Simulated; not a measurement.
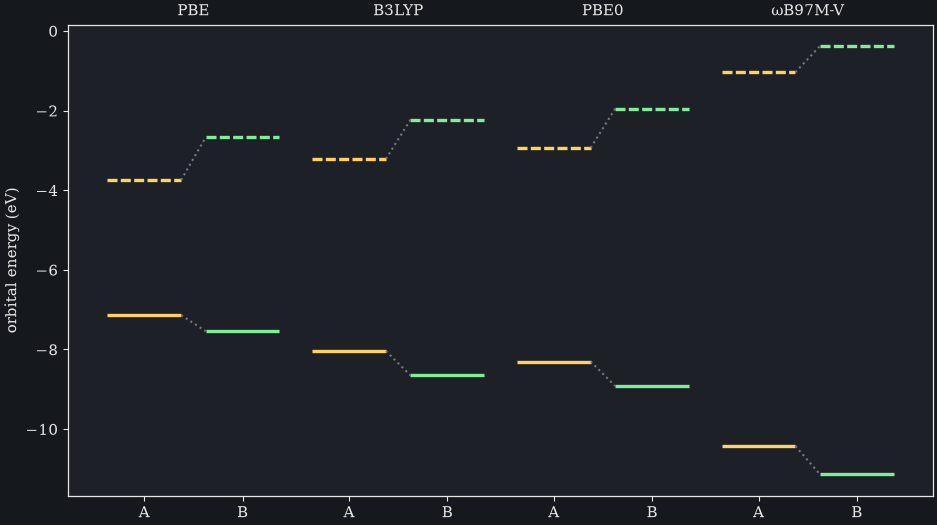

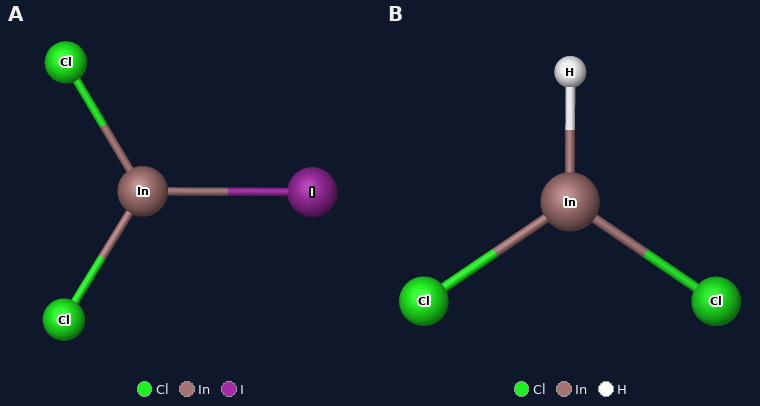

One change: A, InICl₂ (SMILES [Cl][In]([Cl])[I]), becomes B, InHCl₂ (SMILES [Cl][InH][Cl]). I on In is replaced by H. HOMO (solid) and LUMO (dashed) computed in def2-TZVPP at PBE0-D4/def2-TZVP geometries, both minima by their frequencies, gas phase.

What does the change do to HOMO and LUMO?

PBE: the HOMO falls by 0.40 eV, the LUMO rises by 1.07 eV, and the separation goes from 3.40 to 4.87 eV. B3LYP: the HOMO falls by 0.61 eV, the LUMO rises by 0.98 eV, and the separation goes from 4.82 to 6.42 eV. PBE0: the HOMO falls by 0.62 eV, the LUMO rises by 0.99 eV, and the separation goes from 5.37 to 6.97 eV. ωB97M-V: the HOMO falls by 0.71 eV, the LUMO rises by 0.66 eV, and the separation goes from 9.39 to 10.76 eV.

Do the functionals agree on the effect?

They agree on the direction for both levels; the HOMO shift lies between −0.71 and −0.40 eV and the LUMO shift between 0.66 and 1.07 eV, while the separations themselves differ by up to 6.0 eV between functionals.

Note: core potentials past krypton; spin-orbit coupling is left out, and with In and I it can shift these values.
